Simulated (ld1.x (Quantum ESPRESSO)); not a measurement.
# A TM potential for caesium, from input to tests, part 2 of 2

Do these settings give a usable potential? It is generated, then checked for transferability, scattering, ghosts and hardness.

ld1.x (Quantum ESPRESSO) 7.5; LDA (PW92), scalar-relativistic. Earlier steps stand in the parts before.

## 3. Testing the new file in other configurations

File Cs.test.in:

```
 &input
   title='Cs', zed=55., rel=1, dft='PW', iswitch=2,
   config='[Xe] 4f-2 5d0 6s0 6p0'
 /
 &test
   file_pseudo='Cs.UPF', nconf=10,
   configts(1)='5s2 5p6 5d0 6s0 6p0',
   configts(2)='5s2 5p6 5d0 6s1 6p0',
   configts(3)='5s2 5p6 5d0 6s0.5 6p0',
   configts(4)='5s2 5p6 5d0 6s0 6p1',
   configts(5)='5s1 5p6 5d0 6s1 6p0',
   configts(6)='5s2 5p5 5d0 6s1 6p0',
   configts(7)='5s2 5p6 5d1 6s0 6p0',
   configts(8)='5s2 5p6 5d0.5 6s0.5 6p0',
   configts(9)='5s2 5p6 5d0 6s1 6p0', lsdts(9)=1,
   configts(10)='5s2 5p6 5d0 6s0.5 6p0', lsdts(10)=1
 /
```

Started as:

```console
$ ld1.x < Cs.test.in > Cs.test.out
```

Cs.test.out, the pseudopotential blocks, each with the warnings that came before it:

```text
     ---------------------- Testing the pseudopotential ----------------------

     Cs
     scalar relativistic calculation

     atomic number is 55.00   valence charge is  9.00
     dft =PW   lsd =0 sic =0 latt =0  beta=0.20 tr2=1.0E-14
     mesh =1251 r(mesh) = 101.25750 xmin = -7.00 dx = 0.01250

     n l     nl             e AE (Ry)        e PS (Ry)    De AE-PS (Ry)
     1 0     5S   1( 2.00)       -2.36527       -2.36528        0.00000
     2 1     5P   1( 6.00)       -1.38390       -1.38390        0.00000
     3 2     5D   1( 0.00)       -0.32852       -0.32852       -0.00000
     2 0     6S   1( 0.00)       -0.41501       -0.12450       -0.29051  !
     3 1     6P   1( 0.00)       -0.24557       -0.24672        0.00115

     eps = 3.0E-15  iter = 14

     Etot =  -15561.372611 Ry,   -7780.686306 Ha, -211723.260322 eV
     Etotps =   -86.086316 Ry,     -43.043158 Ha,   -1171.263992 eV

     Ekin =       9.585660 Ry,       4.792830 Ha,     130.419552 eV
     Encl =     -72.028815 Ry,     -36.014408 Ha,    -980.001958 eV
     Ehrt =      29.018334 Ry,      14.509167 Ha,     394.814549 eV
     Ecxc =     -53.345736 Ry,     -26.672868 Ha,    -725.805715 eV
     (Ecc =     -45.327243 Ry,     -22.663622 Ha,    -616.708564 eV)
     Epseu=       0.684241 Ry,       0.342121 Ha,       9.309579 eV

     ---------------------- End of pseudopotential test ----------------------

     BEWARE! Errors in PS-KS equations
     Warning: n=2, l=0 expected 1 nodes, found 0
     Warning: n=2, l=1 expected 0 nodes, found 1
     ---------------------- Testing the pseudopotential ----------------------

     Cs
     scalar relativistic calculation

     atomic number is 55.00   valence charge is  9.00
     dft =PW   lsd =0 sic =0 latt =0  beta=0.20 tr2=1.0E-14
     mesh =1251 r(mesh) = 101.25750 xmin = -7.00 dx = 0.01250

     n l     nl             e AE (Ry)        e PS (Ry)    De AE-PS (Ry)
     1 0     5S   1( 2.00)       -1.97699       -2.36528        0.38829  !
     2 1     5P   1( 6.00)       -1.00003       -1.38390        0.38388  !
     3 2     5D   1( 0.00)       -0.03513       -0.04566        0.01054  !
     2 0     6S   1( 1.00)       -0.16354       -0.00432       -0.15922  !
     3 1     6P   1( 0.00)       -0.05732       -0.05020       -0.00712  !

     eps = 7.7E-15  iter = 38

     Etot =  -15561.666360 Ry,   -7780.833180 Ha, -211727.256974 eV
     Etotps =   -86.090635 Ry,     -43.045317 Ha,   -1171.322755 eV
     dEtot_ae =      -0.293748 Ry
     dEtot_ps =      -0.004319 Ry,   Delta E=      -0.289429 Ry

     Ekin =       9.581341 Ry,       4.790671 Ha,     130.360787 eV
     Encl =     -72.028815 Ry,     -36.014408 Ha,    -980.001955 eV
     Ehrt =      29.018334 Ry,      14.509167 Ha,     394.814548 eV
     Ecxc =     -53.345736 Ry,     -26.672868 Ha,    -725.805715 eV
     (Ecc =     -45.327243 Ry,     -22.663622 Ha,    -616.708564 eV)
     Epseu=       0.684241 Ry,       0.342121 Ha,       9.309579 eV

     ---------------------- End of pseudopotential test ----------------------

     BEWARE! Errors in PS-KS equations
     ---------------------- Testing the pseudopotential ----------------------

     Cs
     scalar relativistic calculation

     atomic number is 55.00   valence charge is  9.00
     dft =PW   lsd =0 sic =0 latt =0  beta=0.20 tr2=1.0E-14
     mesh =1251 r(mesh) = 101.25750 xmin = -7.00 dx = 0.01250

     n l     nl             e AE (Ry)        e PS (Ry)    De AE-PS (Ry)
     1 0     5S   1( 2.00)       -2.15947       -2.36528        0.20581  !
     2 1     5P   1( 6.00)       -1.18090       -1.38391        0.20300  !
     3 2     5D   1( 0.00)       -0.17521       -0.22778        0.05256  !
     2 0     6S   1( 0.50)       -0.29451       -0.00795       -0.28656  !
     3 1     6P   1( 0.00)       -0.16224       -0.05020       -0.11204  !

     eps = 9.1E-15  iter = 31

     Etot =  -15561.552183 Ry,   -7780.776092 Ha, -211725.703526 eV
     Etotps =   -86.090293 Ry,     -43.045146 Ha,   -1171.318102 eV
     dEtot_ae =      -0.179572 Ry
     dEtot_ps =      -0.003977 Ry,   Delta E=      -0.175595 Ry

     Ekin =       9.581683 Ry,       4.790842 Ha,     130.365443 eV
     Encl =     -72.028816 Ry,     -36.014408 Ha,    -980.001960 eV
     Ehrt =      29.018334 Ry,      14.509167 Ha,     394.814551 eV
     Ecxc =     -53.345736 Ry,     -26.672868 Ha,    -725.805715 eV
     (Ecc =     -45.327243 Ry,     -22.663622 Ha,    -616.708564 eV)
     Epseu=       0.684241 Ry,       0.342121 Ha,       9.309579 eV

     ---------------------- End of pseudopotential test ----------------------

     ---------------------- Testing the pseudopotential ----------------------

     Cs
     scalar relativistic calculation

     atomic number is 55.00   valence charge is  9.00
     dft =PW   lsd =0 sic =0 latt =0  beta=0.20 tr2=1.0E-14
     mesh =1251 r(mesh) = 101.25750 xmin = -7.00 dx = 0.01250

     n l     nl             e AE (Ry)        e PS (Ry)    De AE-PS (Ry)
     1 0     5S   1( 2.00)       -2.07106       -2.07002       -0.00104
     2 1     5P   1( 6.00)       -1.09156       -1.09062       -0.00094
     3 2     5D   1( 0.00)       -0.08939       -0.08890       -0.00049
     2 0     6S   1( 0.00)       -0.20886       -0.06266       -0.14620  !
     3 1     6P   1( 1.00)       -0.09721       -0.09730        0.00009

     eps = 7.3E-15  iter = 23

     Etot =  -15561.558049 Ry,   -7780.779025 Ha, -211725.783332 eV
     Etotps =   -86.272171 Ry,     -43.136086 Ha,   -1173.792687 eV
     dEtot_ae =      -0.185438 Ry
     dEtot_ps =      -0.185856 Ry,   Delta E=       0.000418 Ry

     Ekin =       9.721284 Ry,       4.860642 Ha,     132.264802 eV
     Encl =     -74.689624 Ry,     -37.344812 Ha,   -1016.204105 eV
     Ehrt =      31.498375 Ry,      15.749188 Ha,     428.557227 eV
     Ecxc =     -53.486811 Ry,     -26.743406 Ha,    -727.725140 eV
     (Ecc =     -45.327243 Ry,     -22.663622 Ha,    -616.708564 eV)
     Epseu=       0.684605 Ry,       0.342303 Ha,       9.314530 eV

     ---------------------- End of pseudopotential test ----------------------

     ---------------------- Testing the pseudopotential ----------------------

     Cs
     scalar relativistic calculation

     atomic number is 55.00   valence charge is  9.00
     dft =PW   lsd =0 sic =0 latt =0  beta=0.20 tr2=1.0E-14
     mesh =1251 r(mesh) = 101.25750 xmin = -7.00 dx = 0.01250

     n l     nl             e AE (Ry)        e PS (Ry)    De AE-PS (Ry)
     1 0     5S   1( 1.00)       -2.72791       -2.70907       -0.01884  !
     2 1     5P   1( 6.00)       -1.70101       -1.68162       -0.01939  !
     3 2     5D   1( 0.00)       -0.52373       -0.50955       -0.01418  !
     2 0     6S   1( 1.00)       -0.56196       -0.57763        0.01567  !
     3 1     6P   1( 0.00)       -0.37008       -0.36431       -0.00577  !

     eps = 7.0E-15  iter = 18

     Etot =  -15559.322741 Ry,   -7779.661371 Ha, -211695.370422 eV
     Etotps =   -84.059388 Ry,     -42.029694 Ha,   -1143.686240 eV
     dEtot_ae =       2.049870 Ry
     dEtot_ps =       2.026927 Ry,   Delta E=       0.022942 Ry

     Ekin =       9.931638 Ry,       4.965819 Ha,     135.126823 eV
     Encl =     -68.498420 Ry,     -34.249210 Ha,    -931.968488 eV
     Ehrt =      26.530436 Ry,      13.265218 Ha,     360.964976 eV
     Ecxc =     -52.738080 Ry,     -26.369040 Ha,    -717.538131 eV
     (Ecc =     -45.327243 Ry,     -22.663622 Ha,    -616.708564 eV)
     Epseu=       0.715037 Ry,       0.357519 Ha,       9.728581 eV

     ---------------------- End of pseudopotential test ----------------------

     BEWARE! Errors in PS-KS equations
     ---------------------- Testing the pseudopotential ----------------------

     Cs
     scalar relativistic calculation

     atomic number is 55.00   valence charge is  9.00
     dft =PW   lsd =0 sic =0 latt =0  beta=0.20 tr2=1.0E-14
     mesh =1251 r(mesh) = 101.25750 xmin = -7.00 dx = 0.01250

     n l     nl             e AE (Ry)        e PS (Ry)    De AE-PS (Ry)
     1 0     5S   1( 2.00)       -2.67729       -3.15174        0.47445  !
     2 1     5P   1( 5.00)       -1.66145       -2.12744        0.46598  !
     3 2     5D   1( 0.00)       -0.50840       -0.66092        0.15252  !
     2 0     6S   1( 1.00)       -0.55628       -0.00529       -0.55100  !
     3 1     6P   1( 0.00)       -0.36738       -0.30442       -0.06296  !

     eps = 1.9E-15  iter = 31

     Etot =  -15560.344126 Ry,   -7780.172063 Ha, -211709.267067 eV
     Etotps =   -84.340595 Ry,     -42.170298 Ha,   -1147.512258 eV
     dEtot_ae =       1.028485 Ry
     dEtot_ps =       1.745720 Ry,   Delta E=      -0.717235 Ry

     Ekin =       8.890757 Ry,       4.445379 Ha,     120.964914 eV
     Encl =     -64.411089 Ry,     -32.205545 Ha,    -876.357512 eV
     Ehrt =      23.152032 Ry,      11.576016 Ha,     314.999448 eV
     Ecxc =     -52.575214 Ry,     -26.287607 Ha,    -715.322223 eV
     (Ecc =     -45.327243 Ry,     -22.663622 Ha,    -616.708564 eV)
     Epseu=       0.602918 Ry,       0.301459 Ha,       8.203114 eV

     ---------------------- End of pseudopotential test ----------------------

     ---------------------- Testing the pseudopotential ----------------------

     Cs
     scalar relativistic calculation

     atomic number is 55.00   valence charge is  9.00
     dft =PW   lsd =0 sic =0 latt =0  beta=0.20 tr2=1.0E-14
     mesh =1251 r(mesh) = 101.25750 xmin = -7.00 dx = 0.01250

     n l     nl             e AE (Ry)        e PS (Ry)    De AE-PS (Ry)
     1 0     5S   1( 2.00)       -1.98166       -1.98244        0.00078
     2 1     5P   1( 6.00)       -1.00628       -1.00659        0.00031
     3 2     5D   1( 1.00)       -0.04562       -0.04563        0.00001
     2 0     6S   1( 0.00)       -0.17021       -0.17021        0.00000
     3 1     6P   1( 0.00)       -0.07063       -0.07094        0.00031

     eps = 7.1E-15  iter = 19

     Etot =  -15561.539845 Ry,   -7780.769922 Ha, -211725.535647 eV
     Etotps =   -86.253464 Ry,     -43.126732 Ha,   -1173.538164 eV
     dEtot_ae =      -0.167233 Ry
     dEtot_ps =      -0.167149 Ry,   Delta E=      -0.000085 Ry

     Ekin =       9.884576 Ry,       4.942288 Ha,     134.486509 eV
     Encl =     -75.525342 Ry,     -37.762671 Ha,   -1027.574630 eV
     Ehrt =      32.240380 Ry,      16.120190 Ha,     438.652720 eV
     Ecxc =     -53.561226 Ry,     -26.780613 Ha,    -728.737602 eV
     (Ecc =     -45.327243 Ry,     -22.663622 Ha,    -616.708564 eV)
     Epseu=       0.708148 Ry,       0.354074 Ha,       9.634839 eV

     ---------------------- End of pseudopotential test ----------------------

     BEWARE! Errors in PS-KS equations
     ---------------------- Testing the pseudopotential ----------------------

     Cs
     scalar relativistic calculation

     atomic number is 55.00   valence charge is  9.00
     dft =PW   lsd =0 sic =0 latt =0  beta=0.20 tr2=1.0E-14
     mesh =1251 r(mesh) = 101.25750 xmin = -7.00 dx = 0.01250

     n l     nl             e AE (Ry)        e PS (Ry)    De AE-PS (Ry)
     1 0     5S   1( 2.00)       -1.97647       -2.12844        0.15197  !
     2 1     5P   1( 6.00)       -1.00039       -1.15170        0.15131  !
     3 2     5D   1( 0.50)       -0.03943       -0.15666        0.11723  !
     2 0     6S   1( 0.50)       -0.16607       -0.00002       -0.16605  !
     3 1     6P   1( 0.00)       -0.06384       -0.04496       -0.01889  !

     eps = 5.8E-15  iter = 57

     Etot =  -15561.602631 Ry,   -7780.801316 Ha, -211726.389903 eV
     Etotps =   -86.205688 Ry,     -43.102844 Ha,   -1172.888142 eV
     dEtot_ae =      -0.230020 Ry
     dEtot_ps =      -0.119373 Ry,   Delta E=      -0.110647 Ry

     Ekin =       9.809321 Ry,       4.904660 Ha,     133.462609 eV
     Encl =     -74.206149 Ry,     -37.103075 Ha,   -1009.626093 eV
     Ehrt =      30.974148 Ry,      15.487074 Ha,     421.424754 eV
     Ecxc =     -53.488420 Ry,     -26.744210 Ha,    -727.747025 eV
     (Ecc =     -45.327243 Ry,     -22.663622 Ha,    -616.708564 eV)
     Epseu=       0.705412 Ry,       0.352706 Ha,       9.597613 eV

     ---------------------- End of pseudopotential test ----------------------

     BEWARE! Errors in PS-KS equations
     ---------------------- Testing the pseudopotential ----------------------

     Cs
     scalar relativistic calculation

     atomic number is 55.00   valence charge is  9.00
     dft =PW   lsd =1 sic =0 latt =0  beta=0.20 tr2=1.0E-14
     mesh =1251 r(mesh) = 101.25750 xmin = -7.00 dx = 0.01250

     n l     nl             e AE (Ry)        e PS (Ry)    De AE-PS (Ry)
     1 0     5S   1( 1.00)       -1.97462       -2.36528        0.39066  !
     2 1     5P   1( 3.00)       -0.99901       -1.38390        0.38490  !
     3 2     5D   1( 0.00)       -0.04353       -0.05659        0.01306  !
     2 0     6S   1( 1.00)       -0.17545       -0.00438       -0.17108  !
     3 1     6P   1( 0.00)       -0.06489       -0.05020       -0.01469  !
     1 0     5S   2( 1.00)       -1.97221       -2.36528        0.39306  !
     2 1     5P   2( 3.00)       -0.99395       -1.38390        0.38996  !
     3 2     5D   2( 0.00)       -0.01718       -0.01922        0.00205
     2 0     6S   2( 0.00)       -0.14032       -0.14013       -0.00019
     3 1     6P   2( 0.00)       -0.03981       -0.01194       -0.02787  !

     eps = 6.7E-15  iter = 35

     Etot =  -15561.674644 Ry,   -7780.837322 Ha, -211727.369684 eV
     Etotps =   -86.090691 Ry,     -43.045346 Ha,   -1171.323528 eV
     dEtot_ae =      -0.302033 Ry
     dEtot_ps =      -0.004376 Ry,   Delta E=      -0.297657 Ry

     Ekin =       9.581285 Ry,       4.790642 Ha,     130.360017 eV
     Encl =     -72.028816 Ry,     -36.014408 Ha,    -980.001960 eV
     Ehrt =      29.018334 Ry,      14.509167 Ha,     394.814551 eV
     Ecxc =     -53.345736 Ry,     -26.672868 Ha,    -725.805716 eV
     (Ecc =     -45.327243 Ry,     -22.663622 Ha,    -616.708564 eV)
     Epseu=       0.684241 Ry,       0.342121 Ha,       9.309579 eV

     ---------------------- End of pseudopotential test ----------------------

     BEWARE! Errors in PS-KS equations
     ---------------------- Testing the pseudopotential ----------------------

     Cs
     scalar relativistic calculation

     atomic number is 55.00   valence charge is  9.00
     dft =PW   lsd =1 sic =0 latt =0  beta=0.20 tr2=1.0E-14
     mesh =1251 r(mesh) = 101.25750 xmin = -7.00 dx = 0.01250

     n l     nl             e AE (Ry)        e PS (Ry)    De AE-PS (Ry)
     1 0     5S   1( 1.00)       -2.15934       -2.36528        0.20594  !
     2 1     5P   1( 3.00)       -1.18161       -1.38390        0.20229  !
     3 2     5D   1( 0.00)       -0.18213       -0.23677        0.05464  !
     2 0     6S   1( 0.50)       -0.30375       -0.02734       -0.27641  !
     3 1     6P   1( 0.00)       -0.16913       -0.10005       -0.06909  !
     1 0     5S   2( 1.00)       -2.15782       -2.36528        0.20745  !
     2 1     5P   2( 3.00)       -1.17840       -1.38390        0.20551  !
     3 2     5D   2( 0.00)       -0.16451       -0.21386        0.04935  !
     2 0     6S   2( 0.00)       -0.28031       -0.08409       -0.19622  !
     3 1     6P   2( 0.00)       -0.15018       -0.05020       -0.09998  !

     eps = 6.2E-15  iter = 32

     Etot =  -15561.555022 Ry,   -7780.777511 Ha, -211725.742152 eV
     Etotps =   -86.099984 Ry,     -43.049992 Ha,   -1171.449964 eV
     dEtot_ae =      -0.182411 Ry
     dEtot_ps =      -0.013669 Ry,   Delta E=      -0.168743 Ry

     Ekin =       9.571992 Ry,       4.785996 Ha,     130.233582 eV
     Encl =     -72.028816 Ry,     -36.014408 Ha,    -980.001961 eV
     Ehrt =      29.018334 Ry,      14.509167 Ha,     394.814552 eV
     Ecxc =     -53.345736 Ry,     -26.672868 Ha,    -725.805716 eV
     (Ecc =     -45.327243 Ry,     -22.663622 Ha,    -616.708564 eV)
     Epseu=       0.684241 Ry,       0.342121 Ha,       9.309579 eV

     ---------------------- End of pseudopotential test ----------------------
```

6 tests gave no usable energy difference (5s2 5p6 5d0 6s1 6p0; 5s2 5p6 5d0 6s0.5 6p0; 5s2 5p5 5d0 6s1 6p0; 5s2 5p6 5d0.5 6s0.5 6p0).

Energies count from the reference configuration 5s2 5p6 5d0 6s0 6p0; the error is all-electron less pseudo.

```tsv
valence configuration	charge	ΔE all-electron (eV)	error AE − PS (meV)
5s2 5p6 5d0 6s0 6p1	0	-2.523	+5.7
5s1 5p6 5d0 6s1 6p0	+1	27.890	+312
5s2 5p6 5d1 6s0 6p0	0	-2.275	-1.2
```

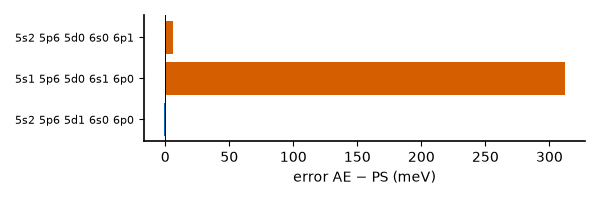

Error of the potential in each test configuration.

## 4. Does it scatter like the atom?

Taken from the files of the generation run. The phase is arctan(r·u′/u) with u = r·R, unwrapped, with energies in Ry. A pole is an energy at which the radial function vanishes at the test radius. The pseudo phase is shifted by a multiple of π to meet the all-electron one at the reference energy. Levels narrower than the energy grid can be missing from the poles. The last column is the largest difference on the grid between −1 and +1 Ry.

| channel | radius (bohr) | reference (Ry) | poles AE | poles PS | window around the reference with phases within 0.05 rad (Ry) | largest difference near zero (rad) |
| --- | --- | --- | --- | --- | --- | --- |
| s | 3.23 | -2.37 | -2.25, 2.56 | -2.25, 1.82 | below -0.6 | 0.455 |
| p | 3.23 | -1.38 | -1.09, 3.65 | -1.10, 3.36 | below 0.6 | 0.114 |
| d | 3.23 | -0.33 | 0.66 | 0.65 | below 2.1 | 0.003 |
| f | 3.23 | 0.45 | 0.46, 3.12 | 0.46, 2.81 | 0.2 to 0.9 | 0.084 |

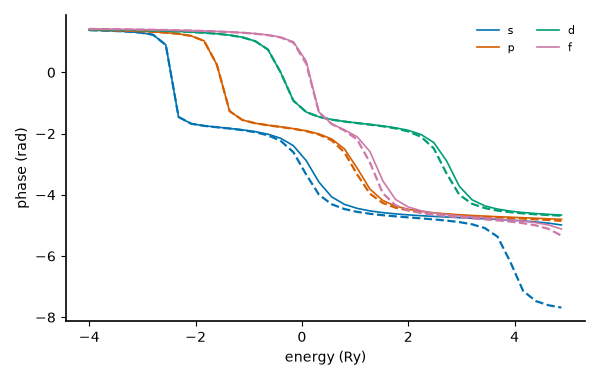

Phases by channel: all-electron solid, pseudo dashed.

## 5. Plane-wave convergence, by spherical Bessel functions

A separate test, outside the generator: the pseudo-atom's Hamiltonian at the reference potential is diagonalised in spherical Bessel functions j_l(qr) that vanish at 20 bohr, with q² up to the cutoff.

Even at 400 Ry an occupied level stays 91 mRy from its reference, so no cutoffs are read; the levels have long settled, so the basis size isn't the cause: the level found isn't the valence state, or the test fails for this file. The ghost test is not conclusive.

## 6. Summary of results

The summary covers parts 1 to 2.

| quantity | value |
| --- | --- |
| cutoffs | not determined |
| bound ghosts | not determined |
| largest test error (AE − PS) | +312 meV, for 5s1 5p6 5d0 6s1 6p0 (6 tests unsolved) |
| largest phase difference near zero energy, channels read | 0.455 rad |

In words: The worst unpolarised test, 5s1 5p6 5d0 6s1 6p0, is off by 312 meV on 27.9 eV; by total energies transferability rates as poor. Of the tests 6 gave no usable energy difference, which is a warning in itself. Even at 400 Ry an occupied level stays 91 mRy from its reference, so no cutoffs are read; the levels have long settled, so the basis size isn't the cause: the level found isn't the valence state, or the test fails for this file. Ghosts could not be judged. Near zero energy the largest phase difference among the channels read is 0.46 rad, in the s channel. In the s channel the atom's pole at 2.56 Ry sits lower, at 1.82 Ry, in the pseudo curve.

Time and hardware: the calculation behind this took 3 s of wall time on one thread of Arm Neoverse V1. The machine was shared, so the time is rough.
